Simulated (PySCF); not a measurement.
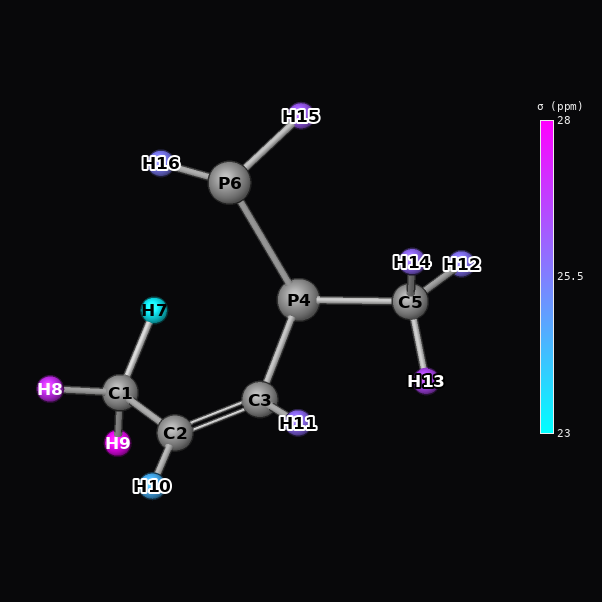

Atoms are coloured by their isotropic NMR shieldings (H only, the others grey). Geometry: a distorted geometry made from a computed GFN2-xTB structure, not a minimum. Level of theory: GIAO PBE0/pcSseg-1 NMR shielding, non-relativistic, gas phase (PySCF 2.14.0).

> Which H atom is the most shielded (lowest chemical shift)?

H9 (27.85 ppm).

> Which H atom is the least shielded (highest chemical shift)?

H7 (23.27 ppm).

> How wide is the range of H shifts?

4.58 ppm.

Give the isotropic NMR shieldings of the H atoms atom by atom.

```
atom  σ (ppm)
  H7    23.27
  H8    27.11
  H9    27.85
 H10    24.43
 H11    25.86
 H12    25.68
 H13    26.58
 H14    25.89
 H15    26.17
 H16    25.51
```

The PBE0/pcSseg-1 NMR shielding run behind this (16 atoms in its input) took 21 s of wall time on one thread (processor not recorded).
